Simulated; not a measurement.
System: Am⁸⁵⁺ (Z = 95, 10 electrons), configuration [Ne]. Method: scalar-relativistic Kohn-Sham, r2SCAN, spin-polarised, spherical densities, finite nucleus; computed with the in-house radial solver.

```
Z 95
configuration [Ne] 3s0 3p0 3d0
relativity scalar-relativistic
functional r2scan,r2scan
spin polarised
nucleus finite rms 5.9048 fm
c 137.035999084
```

Wanted: the number of electrons inside radius r (solid) and the radial density 4πr²ρ (dashed).

The count levels off at 10 electrons. Half of them lie within 0.0413 bohr, 90 % within 0.0786 bohr and 99 % within 0.118 bohr. The radial density has a minimum at 0.0185 bohr, where the count stands at 2.0; this parts the shells that the density resolves.

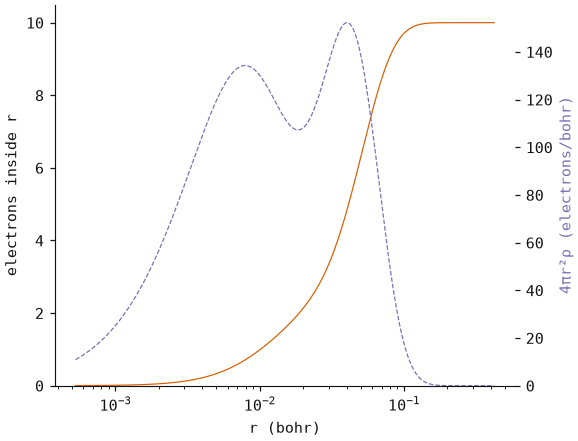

Run time: the run behind this took 0.05 s on one thread (processor not recorded).
